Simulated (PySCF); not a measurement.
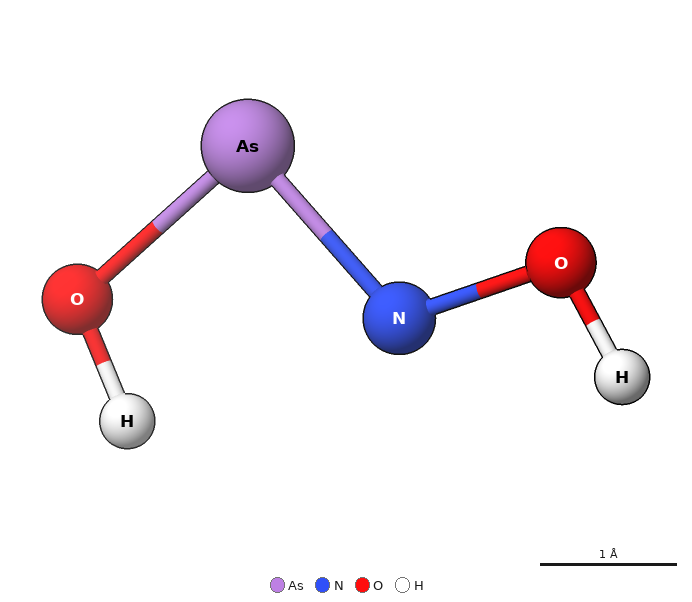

Ball-and-stick drawing of a structure.

Computed geometry: PBE/def2-SVP optimisation.

Description:

Formula AsH2NO2. SMILES: `O/N=[As]/O`. It has no ring. The point group is Cs. All atoms lie on one plane. Coordination: 1 As bent; 1 N bent; 2 O bent.

Time and hardware: the run behind this (6 atoms in its input) needed 65 s (wall time) on 2 threads of AMD EPYC 9R45 (Zen 5). The host was shared with other jobs.
